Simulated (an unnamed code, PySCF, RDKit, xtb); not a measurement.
**AlN2HF2: from the formula to a structure**

Given the formula AlN2HF2 and nothing else, which arrangement of the atoms is the most stable in the gas at 298.15 K, and what are its properties?

The funnel: GFN2-xTB relaxations, single points with a density functional, relaxations at r2SCAN-D4/def2-SVP, harmonic vibrations, and a last energy at a higher level. All values are calculated.

7 further runs of the same task are left out: 7 set aside as unsound or not needed.

## Step 1: Possible bonding patterns

A program enumerates the bonding patterns with one Lewis structure each (two rings at most, one unusual centre or charged pair), with their diastereomers. O–O, O–halogen and N–halogen bonds and N–N–N chains are not drawn. That gives 4 candidates.

| label | SMILES | spin |
| --- | --- | --- |
| c091 | N#[N+][AlH-]([F])[F] | singlet |
| c422 | [F][Al-]1([F])[N]=[NH+]1 | singlet |
| c659 | [N-]=[NH+][Al]([F])[F] | singlet |
| c935 | N=[N][Al]([F])[F] | singlet |

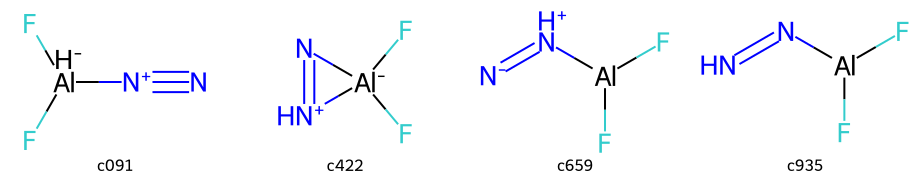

Structural formulas of the candidates.

Candidates are built by distance geometry, with a force field where one applies, in up to four conformers (letters a to d). 3 starts with atoms placed at random are added, to find patterns that the rules miss.

## Step 2: Cheap relaxation of all starts

All 8 starts are relaxed the same way. One of them, c714 (atoms placed at random), in full:

Input file start.xyz:

```xyz
6
c714
Al    -0.355380    -0.653300     0.868690
F      0.879820    -0.597490    -0.955260
F     -1.183050     1.372570    -0.433630
N      0.027080     0.883940     1.604220
N     -0.088560     2.025810     0.781160
H     -0.676930     1.367140     1.254220
```

On the command line:

```console
$ xtb start.xyz --gfn 2 --opt
```

Standard output, shortened:

```text
* xtb version 6.7.1
[...]
          :  # basis functions                  27          :
[...]
          :  # electrons                        28          :
[...]
          :  Hamiltonian                  GFN2-xTB          :
[...]
          :  net charge                          0          :
          :  unpaired electrons                  0          :
[...]
   *** convergence criteria satisfied after 98 iterations ***
[...]
   *** GEOMETRY OPTIMIZATION CONVERGED AFTER 35 ITERATIONS ***
[...]
   *** convergence criteria satisfied after 3 iterations ***
[...]
         ::                     SUMMARY                     ::
         :::::::::::::::::::::::::::::::::::::::::::::::::::::
         :: total energy             -16.969012509917 Eh    ::
         :: gradient norm              0.000505044339 Eh/a0 ::
         :: HOMO-LUMO gap              0.388912592966 eV    ::
         ::.................................................::
         :: SCC energy               -17.051741775790 Eh    ::
         :: -> isotropic ES            0.072655961774 Eh    ::
         :: -> anisotropic ES          0.000902437970 Eh    ::
         :: -> anisotropic XC          0.020673213397 Eh    ::
         :: -> dispersion             -0.002492543623 Eh    ::
         :: repulsion energy           0.082729265873 Eh    ::
         :: add. restraining           0.000000000000 Eh    ::
         :: total charge              -0.000000000000 e     ::
         :::::::::::::::::::::::::::::::::::::::::::::::::::::
[...]
        14        1.9989           -0.3781903             -10.2911 (HOMO)
        15        0.0011           -0.3638981              -9.9022 (LUMO)
[...]
     #   Z          covCN         q      C6AA      α(0)
     1  13 Al       2.902     0.512    90.298    19.366
     2   9 F        0.672    -0.237    11.638     4.027
     3   9 F        0.672    -0.236    11.635     4.027
     4   7 N        2.616    -0.061    22.432     7.034
     5   7 N        1.761    -0.155    25.109     7.419
     6   1 H        0.858     0.177     1.233     1.740
[...]
     #   Z sym  total        # sym  WBO       # sym  WBO       # sym  WBO
 ---------------------------------------------------------------------------
     1  13 Al   3.901 --     3 F    1.233     2 F    1.232     5 N    0.826
                             4 N    0.583
     2   9 F    1.330 --     1 Al   1.232
     3   9 F    1.330 --     1 Al   1.233
     4   7 N    3.461 --     5 N    1.923     6 H    0.917     1 Al   0.583
     5   7 N    2.857 --     4 N    1.923     1 Al   0.826
     6   1 H    0.969 --     4 N    0.917
 ---------------------------------------------------------------------------
[...]
molecular dipole:
                 x           y           z       tot (Debye)
 q only:       -0.071       0.322       0.876
   full:       -0.158       0.288       1.062       2.825
molecular quadrupole (traceless):
[...]
          | TOTAL ENERGY              -16.969012509917 Eh   |
          | GRADIENT NORM               0.000505044339 Eh/α |
          | HOMO-LUMO GAP               0.388912592966 eV   |
           -------------------------------------------------
[...]
```

## Step 3: Distinct minima at GFN2-xTB

8 of the 8 relaxations converged; 2 ended on a minimum already found. 6 distinct structures remain:

| label | start | SMILES after | spin | energy (kcal/mol) |
| --- | --- | --- | --- | --- |
| c091a | drawn | N#[N+][AlH-]([F])[F] | singlet | 0.0 |
| c935b | drawn | N=[N][Al]([F])[F] | singlet | 23.1 |
| c935a | drawn | N=[N][Al]([F])[F] | singlet | 26.3 |
| c628 | random | N=[N][Al]([F])[F] | singlet | 26.4 |
| c891 | random and drawn | [F][Al-]1([F])[N]=[NH+]1 | singlet | 30.3 |
| c659a | drawn | [N-]=[NH+][Al]([F])[F] | singlet | 41.9 |

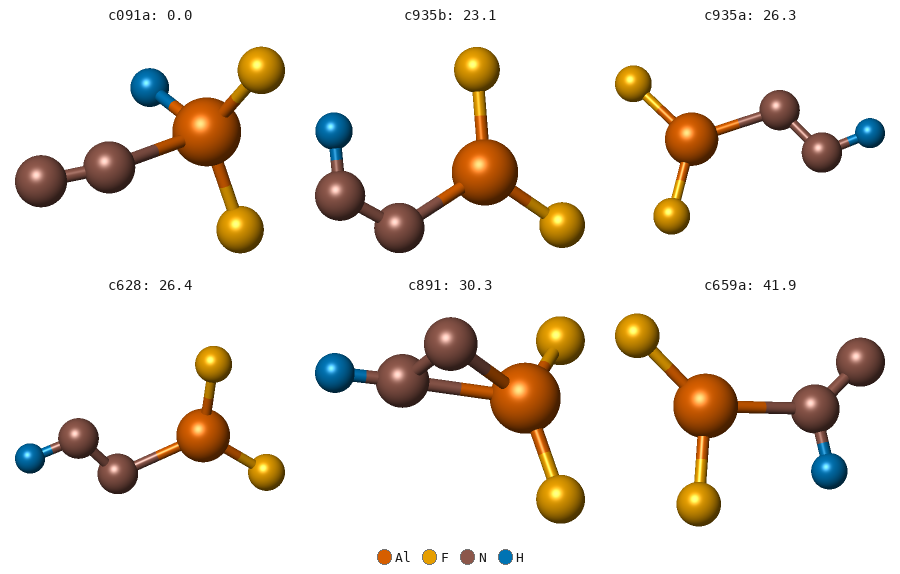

The 6 lowest minima that did not fall apart, with their GFN2-xTB energies in kcal/mol.

## Step 4: Single points on the low minima

A choice of the minima (the low ones first, few conformers of a pattern, up to a cap) and the lowest that fell apart get a single point at r2SCAN-D4/def2-SVP on the tight-binding geometry, and one at HF/STO-3G for comparison. The lowest singlets are also tried as triplets at the same geometry (label ending in t). The first, c091a:

Input file input.yaml:

```yaml
basis:
  gaussian:
    orbitals: def2-SVP
crystal:
  periodic: [false, false, false]
  atoms:
    - {symbol: Al, position_ang: [0.329284, 1.007580, -0.036021]}
    - {symbol: F, position_ang: [1.736613, 1.774715, -0.428299]}
    - {symbol: F, position_ang: [0.084124, 0.386066, 1.468394]}
    - {symbol: "N", position_ang: [0.557491, -1.298641, -1.953293]}
    - {symbol: "N", position_ang: [0.675516, -0.686318, -1.056744]}
    - {symbol: H, position_ang: [-0.892195, 1.387716, -0.836669]}
hamiltonian:
  xc: {name: r2SCAN}
  dispersion: d4
scf:
  lower_state_search: "off"
output: {orbitals: {seedname: orbitals}}
```

On the command line:

```console
$ dft run input.yaml --threads 1 --pin off --max-ram 2610MiB --events-out events.jsonl --progress --plain --runs-dir runs
```

Standard output, shortened:

```text
Warning: RAYON_NUM_THREADS=1 ignored (pool sized by the plan → 1); use --threads N
Functional definition: r2SCAN
  name "r2SCAN"
[...]
891 factors; their error is unknown
[...]
mean field -15017.66982714 eV, -551.8891868052 hartree, gradient 3.4e-6 eV, S^2 0.000000; 0 other end points of the search recorded, 0 dependent functions left out
reference -15017.66983850 eV, -551.8891872226 hartree; 23, 23 occupied and 56, 56 virtual orbitals, 891 factors
Total energy: -15017.69401173 eV, -551.8900755726 hartree
Checks for a lower state left out: stability, starts, cluster_reference, orbital_swaps, neighbouring_geometries, increment
```

Wall time 2.6 s (1 thread of Intel Xeon at 2.50GHz (Skylake/Cascade Lake), shared host); peak memory 0.11 GiB.

Relative energies in kcal/mol, each column from its lowest structure that stays in one piece:

| label | SMILES | spin | GFN2-xTB | HF/STO-3G | r2SCAN-D4/def2-SVP |
| --- | --- | --- | --- | --- | --- |
| c091a | N#[N+][AlH-]([F])[F] | singlet | 0.0 | 0.0 | 0.0 |
| c891 | [F][Al-]1([F])[N]=[NH+]1 | singlet | 30.3 | 16.8 | 28.0 |
| c935a | N=[N][Al]([F])[F] | singlet | 26.3 | 28.5 | 41.3 |
| c935b | N=[N][Al]([F])[F] | singlet | 23.1 | 42.2 | 48.4 |
| c935at | N=[N][Al]([F])[F] | triplet | – | – | 56.6 |
| c891t | [F][Al-]1([F])[N]=[NH+]1 | triplet | – | – | 59.2 |
| c091at | N#[N+][AlH-]([F])[F] | triplet | – | – | 135.9 |

## Step 5: Refinement at r2SCAN-D4/def2-SVP

3 candidates are relaxed at r2SCAN-D4/def2-SVP (chosen among the lowest in one piece). The first, c091a:

Input file input.yaml:

```yaml
crystal:
  periodic: [false, false, false]
  atoms:
    - symbol: Al
      position_ang: [0.329284, 1.007580, -0.036021]
    - symbol: F
      position_ang: [1.736613, 1.774715, -0.428299]
    - symbol: F
      position_ang: [0.084124, 0.386066, 1.468394]
    - symbol: N
      position_ang: [0.557491, -1.298641, -1.953293]
    - symbol: "N"
      position_ang: [0.675516, -0.686318, -1.056744]
    - symbol: H
      position_ang: [-0.892195, 1.387716, -0.836669]
basis:
  gaussian: {orbitals: def2-SVP}
hamiltonian: {xc: r2scan, dispersion: d4}
scf: {lower_state_search: off}
relax: {f_tol: 0.003}
```

On the command line:

```console
$ dft run input.yaml --threads 1 --pin off --max-ram 2610MiB --events-out events.jsonl --progress --plain --runs-dir runs
```

Standard output, shortened:

```text
Warning: RAYON_NUM_THREADS=1 ignored (pool sized by the plan → 1); use --threads N
[...]
[... 2 set-up lines as earlier in the session ...]
[...]
891 factors; their error is unknown
[...]
mean field -15017.66982702 eV, -551.8891868006 hartree, gradient 2.6e-6 eV, S^2 0.000000; 0 other end points of the search recorded, 0 dependent functions left out
[...]
reference -15017.66983837 eV, -551.8891872180 hartree; 23, 23 occupied and 56, 56 virtual orbitals, 891 factors
relax step   1: F+E_penalty+E_count = -15017.69400025 eV  Δ(F+E_penalty+E_count) = +0.000e0 eV  max|allowed force component| = 1.352e0 eV/Å  Δτ_max = 0.0000 Å  (16 SCF iters, accepted)
[...]
relax step   3: F+E_penalty+E_count = -15017.90031097 eV  Δ(F+E_penalty+E_count) = -7.192e-2 eV  max|allowed force component| = 1.106e0 eV/Å  Δτ_max = 0.1200 Å  (20 SCF iters, accepted)
[...]
relax step  10: F+E_penalty+E_count = -15017.94288350 eV  Δ(F+E_penalty+E_count) = -4.253e-6 eV  max|allowed force component| = 1.084e-3 eV/Å  Δτ_max = 0.0022 Å  (13 SCF iters, accepted)
Total energy: -15017.94289471 eV, -551.8992218532 hartree
Atom 0 at     0.246101     1.149480    -0.023635 Å, force     0.000054    -0.000071    -0.000007 eV/Å
Atom 1 at     1.748525     1.745748    -0.424273 Å, force    -0.000149    -0.000006     0.000241 eV/Å
Atom 2 at     0.145804     0.249314     1.373878 Å, force     0.000170     0.000081    -0.000342 eV/Å
Atom 3 at     0.810741    -1.610143    -1.820379 Å, force     0.000212    -0.001076    -0.000421 eV/Å
Atom 4 at     0.586080    -0.692495    -1.254997 Å, force    -0.000310     0.001084     0.000494 eV/Å
Atom 5 at    -1.046417     1.729214    -0.693225 Å, force     0.000024    -0.000012     0.000035 eV/Å
Dipole moment:    -0.139163    -0.341628    -0.408681 e Å
Checks for a lower state left out: stability, starts, cluster_reference, orbital_swaps, neighbouring_geometries, increment
```

It took 36 s on 1 thread of Intel Xeon at 2.50GHz (Skylake/Cascade Lake), shared host; peak memory 0.13 GiB.

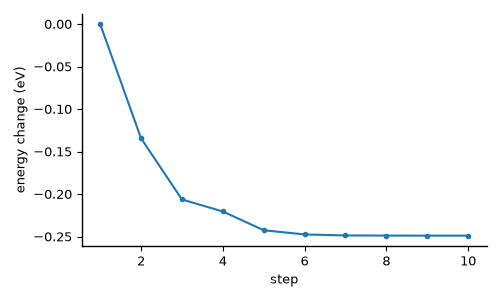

Energy along the run, all evaluated steps.

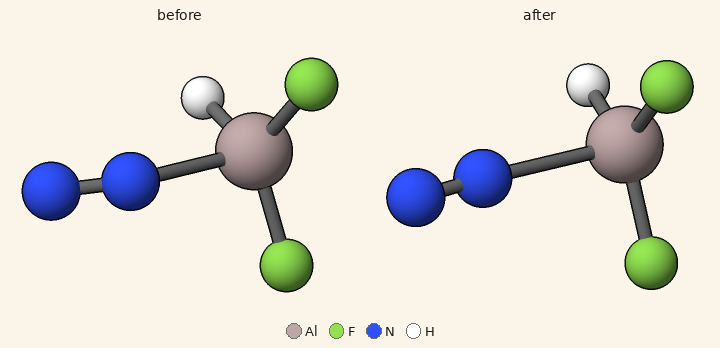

Before and after, at one scale.

After the run. Bond lengths: Al1–F2 1.665 Å, Al1–F3 1.665 Å, Al1–N5 2.242 Å, N4–N5 1.101 Å, Al1–H6 1.567 Å. Angles: F2–Al1–F3 116.7°, F2–Al1–N5 91.4°, F3–Al1–N5 91.5°, Al1–N5–N4 176.3°, F2–Al1–H6 120.6°, F3–Al1–H6 120.6°, N5–Al1–H6 101.2°.

## Step 6: Ranking at r2SCAN-D4/def2-SVP

| label | spin | r2SCAN-D4/def2-SVP (kcal/mol) | r2SCAN-D4/def2-SVP, relaxed (kcal/mol) | time |
| --- | --- | --- | --- | --- |
| c091a | singlet | 0.0 | 0.0 | 36 s |
| c891 | singlet | 28.0 | 32.4 | 28 s |
| c935a | singlet | 41.3 | 43.4 | 83 s |

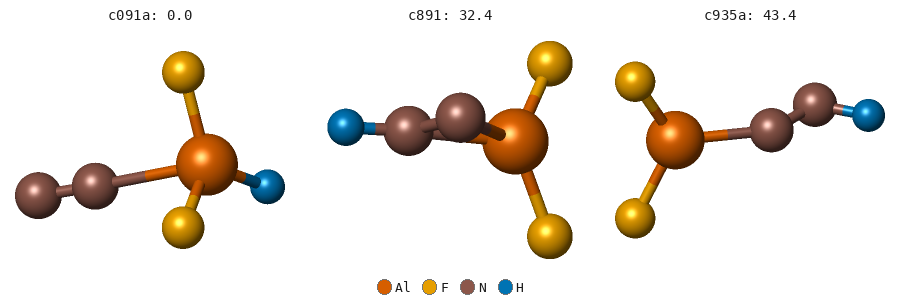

The relaxed structures, with energies at r2SCAN-D4/def2-SVP in kcal/mol.

## Step 7: Vibrations and thermal terms

The lowest few in one piece go on as finalists. Harmonic vibrations at r2SCAN-D4/def2-SVP test each finalist and give the zero-point energy and the thermal terms. The first, c091a:

Input file input.yaml:

```yaml
crystal:
  periodic: [false, false, false]
  atoms:
    - {symbol: Al, position_ang: [0.246101, 1.149480, -0.023635]}
    - {symbol: F, position_ang: [1.748525, 1.745748, -0.424273]}
    - {symbol: F, position_ang: [0.145804, 0.249314, 1.373878]}
    - {symbol: N, position_ang: [0.810741, -1.610143, -1.820379]}
    - {symbol: N, position_ang: [0.586080, -0.692495, -1.254997]}
    - {symbol: H, position_ang: [-1.046417, 1.729214, -0.693225]}
basis:
  gaussian: {orbitals: def2-SVP}
hamiltonian: {xc: {name: r2SCAN}, dispersion: d4}
scf: {lower_state_search: "off"}
phonons: {}
```

On the command line:

```console
$ dft run input.yaml --threads 1 --pin off --max-ram 2610MiB --events-out events.jsonl --progress --plain --runs-dir runs
```

Standard output, shortened:

```text
Warning: RAYON_NUM_THREADS=1 ignored (pool sized by the plan → 1); use --threads N
[... 2 set-up lines as earlier in the session ...]
[...]
891 factors; their error is unknown
[...]
mean field -15017.91925674 eV, -551.8983531740 hartree, gradient 1.9e-6 eV, S^2 0.000000; 0 other end points of the search recorded, 0 dependent functions left out
[...]
reference -15017.91926792 eV, -551.8983535848 hartree; 23, 23 occupied and 56, 56 virtual orbitals, 891 factors
[...]
891 factors; their error is unknown
mean field -15017.91913926 eV, -551.8983488565 hartree, gradient 9.6e-7 eV, S^2 0.000000; 0 other end points of the search recorded, 0 dependent functions left out
[...]
reference -15017.91915044 eV, -551.8983492673 hartree; 23, 23 occupied and 56, 56 virtual orbitals, 891 factors
[...]
891 factors; their error is unknown
[...]
reference -15017.91925656 eV, -551.8983531674 hartree; 23, 23 occupied and 56, 56 virtual orbitals, 891 factors
Total energy: -15017.94291680 eV, -551.8992226650 hartree
Atom 0 at     0.246101     1.149480    -0.023635 Å, force     0.000063     0.000735     0.002041 eV/Å
Atom 1 at     1.748525     1.745748    -0.424273 Å, force    -0.000654    -0.000354     0.000202 eV/Å
Atom 2 at     0.145804     0.249314     1.373878 Å, force     0.000240     0.000760    -0.001876 eV/Å
Atom 3 at     0.810741    -1.610143    -1.820379 Å, force     0.000011    -0.001442    -0.001046 eV/Å
Atom 4 at     0.586080    -0.692495    -1.254997 Å, force     0.000309     0.000382     0.000706 eV/Å
Atom 5 at    -1.046417     1.729214    -0.693225 Å, force     0.000031    -0.000080    -0.000028 eV/Å
Dipole moment:    -0.139171    -0.341591    -0.408660 e Å
Vibrations: 58.34 85.76 189.70 235.17 239.75 297.96 573.81 675.04 779.73 934.71 2023.41 2481.70 cm⁻¹, zero-point energy 0.531587 eV
Checks for a lower state left out: stability, starts, cluster_reference, orbital_swaps, neighbouring_geometries, increment
```

It took 99 s on 1 thread of Intel Xeon at 2.50GHz (Skylake/Cascade Lake), shared host; peak memory 0.14 GiB.

## Step 8: Thermal terms of the finalists

At 298.15 K and 1 atm, ideal gas, rigid rotor and harmonic oscillator:

| label | SMILES | spin | point group | lowest mode (cm⁻¹) | zero-point (kcal/mol) | G − E (kcal/mol) |
| --- | --- | --- | --- | --- | --- | --- |
| c091a | N#[N+][AlH-]([F])[F] | singlet | Cs | 58 | 12.3 | -7.6 |
| c891 | [F][Al-]1([F])[N]=[NH+]1 | singlet | Cs | 195 | 15.4 | -2.9 |
| c935a | N=[N][Al]([F])[F] | singlet | Cs | 116 | 14.7 | -4.3 |

## Step 9: The final energy

Each finalist gets a single point at CCSD(T)/def2-SVP + MP2/def2-TZVPP - MP2/def2-SVP.

c091a, CCSD(T)/def2-SVP:

Input file input.yaml:

```yaml
crystal:
  periodic: [false, false, false]
  atoms:
    - {symbol: Al, position_ang: [0.246101, 1.149480, -0.023635]}
    - {symbol: F, position_ang: [1.748525, 1.745748, -0.424273]}
    - {symbol: F, position_ang: [0.145804, 0.249314, 1.373878]}
    - {symbol: N, position_ang: [0.810741, -1.610143, -1.820379]}
    - {symbol: "N", position_ang: [0.586080, -0.692495, -1.254997]}
    - {symbol: H, position_ang: [-1.046417, 1.729214, -0.693225]}
basis:
  gaussian: {orbitals: def2-SVP}
correlation: {method: ccsd_t, frozen_orbitals: {F: 1, H: 0, Al: 5, "N": 1}}
magnetization: {spin_polarized: false}
```

On the command line:

```console
$ dft run input.yaml --threads 1 --pin off --max-ram 2610MiB --events-out events.jsonl --progress --plain --runs-dir runs
```

Standard output, shortened:

```text
Warning: RAYON_NUM_THREADS=1 ignored (pool sized by the plan → 1); use --threads N
Functional definition: HF
  name "HF"
[...]
747 factors; integrals over basis functions are off by at most 9.3e-4 eV
[...]
mean field -14970.11957167 eV, -550.1417471475 hartree, gradient 1.7e-6 eV, S^2 0.000000; 0 other end points of the search recorded, 0 dependent functions left out
9 core orbitals not correlated: weight in the atoms' cores, before any rotation towards them, 1.000 or more for the frozen orbitals, at most 0.000 for the correlated occupied ones
reference -14970.11957167 eV, -550.1417471475 hartree; 14, 14 occupied and 56, 56 virtual orbitals, 747 factors
second order -20.47011287 eV of doubles, -0.00000000 eV of singles
cycle   1  -20.06733530 eV  change    4.0e-1 eV  update   1.1e-1
[...]
cycle   9  -20.77636498 eV  change   -2.0e-5 eV  update   2.1e-5
perturbative correction -0.50410471 eV, -0.0185255065 hartree
Total energy: -14991.40004137 eV, -550.9237899843 hartree
```

It took 8.4 s on 1 thread of Intel Xeon at 2.50GHz (Skylake/Cascade Lake), shared host; peak memory 0.24 GiB.

## Step 10: c091a at MP2/def2-TZVPP

Input file input.yaml:

```yaml
crystal:
  periodic: [false, false, false]
  atoms:
    - symbol: Al
      position_ang: [0.246101, 1.149480, -0.023635]
    - symbol: F
      position_ang: [1.748525, 1.745748, -0.424273]
    - symbol: F
      position_ang: [0.145804, 0.249314, 1.373878]
    - symbol: N
      position_ang: [0.810741, -1.610143, -1.820379]
    - symbol: "N"
      position_ang: [0.586080, -0.692495, -1.254997]
    - symbol: H
      position_ang: [-1.046417, 1.729214, -0.693225]
basis:
  gaussian: {orbitals: def2-TZVPP}
correlation: {method: mp2, frozen_orbitals: {F: 1, H: 0, Al: 5, "N": 1}}
```

On the command line:

```console
$ dft run input.yaml --threads 1 --pin off --max-ram 2610MiB --events-out events.jsonl --progress --plain --runs-dir runs
```

Standard output:

```text
Warning: RAYON_NUM_THREADS=1 ignored (pool sized by the plan → 1); use --threads N
[... 2 set-up lines as earlier in the session ...]
  exchange = exact_x
  correlation = 0
1139 factors; integrals over basis functions are off by at most 7.4e-4 eV
mean field evaluation 1: about -14979.4585 eV, gradient 4.4e1 eV
mean field evaluation 2: about -14979.7060 eV, gradient 4.4e1 eV
mean field evaluation 4: about -14983.1361 eV, gradient 2.5e0 eV
mean field evaluation 8: about -14983.1827 eV, gradient 4.0e-1 eV
mean field -14983.18296512 eV, -550.6218180019 hartree, gradient 3.0e-6 eV, S^2 0.000000; 0 other end points of the search recorded, 0 dependent functions left out
9 core orbitals not correlated: weight in the atoms' cores, before any rotation towards them, 1.000 or more for the frozen orbitals, at most 0.000 for the correlated occupied ones
reference -14983.18296512 eV, -550.6218180019 hartree; 14, 14 occupied and 157, 157 virtual orbitals, 1139 factors
second order -26.16652742 eV of doubles, -0.00000000 eV of singles
Total energy: -15009.34949253 eV, -551.5834201481 hartree
```

Wall time 11 s (1 thread of Intel Xeon at 2.50GHz (Skylake/Cascade Lake), shared host); peak memory 0.31 GiB.

## Step 11: c891 at CCSD(T)/def2-SVP

Input file input.yaml:

```yaml
crystal:
  periodic: [false, false, false]
  atoms:
    - {symbol: Al, position_ang: [0.826236, 0.503704, 0.177514]}
    - {symbol: F, position_ang: [1.288751, 1.982415, 0.756182]}
    - {symbol: F, position_ang: [1.969170, -0.572644, -0.342609]}
    - {symbol: "N", position_ang: [-0.935812, -0.126263, 0.551387]}
    - {symbol: "N", position_ang: [-0.884608, 0.381806, -0.598269]}
    - {symbol: H, position_ang: [-1.762477, 0.390984, -1.162845]}
basis:
  gaussian: {orbitals: def2-SVP}
correlation: {method: ccsd_t, frozen_orbitals: {F: 1, H: 0, Al: 5, "N": 1}}
```

On the command line:

```console
$ dft run input.yaml --threads 1 --pin off --max-ram 2610MiB --events-out events.jsonl --progress --plain --runs-dir runs
```

Standard output, shortened:

```text
Warning: RAYON_NUM_THREADS=1 ignored (pool sized by the plan → 1); use --threads N
[... 2 set-up lines as earlier in the session ...]
[...]
749 factors; integrals over basis functions are off by at most 1.2e-3 eV
[...]
mean field -14968.16592520 eV, -550.0699519637 hartree, gradient 1.2e-6 eV, S^2 0.000000; 0 other end points of the search recorded, 0 dependent functions left out
9 core orbitals not correlated: weight in the atoms' cores, before any rotation towards them, 1.000 or more for the frozen orbitals, at most 0.000 for the correlated occupied ones
reference -14968.16592520 eV, -550.0699519637 hartree; 14, 14 occupied and 56, 56 virtual orbitals, 749 factors
second order -20.34768411 eV of doubles, -0.00000000 eV of singles
cycle   1  -20.17252364 eV  change    1.8e-1 eV  update   1.1e-1
[...]
cycle  10  -20.80631604 eV  change   -3.4e-5 eV  update   2.4e-5
perturbative correction -0.50861389 eV, -0.0186912158 hartree
Total energy: -14989.48085513 eV, -550.8532611910 hartree
```

Wall time 9.9 s (1 thread of Intel Xeon at 2.50GHz (Skylake/Cascade Lake), shared host); peak memory 0.24 GiB.

For c935a the log finds that unrestricted Hartree-Fock orbitals lie lower, a sign to watch the closed-shell reference there.

[end of part 1 of 2]
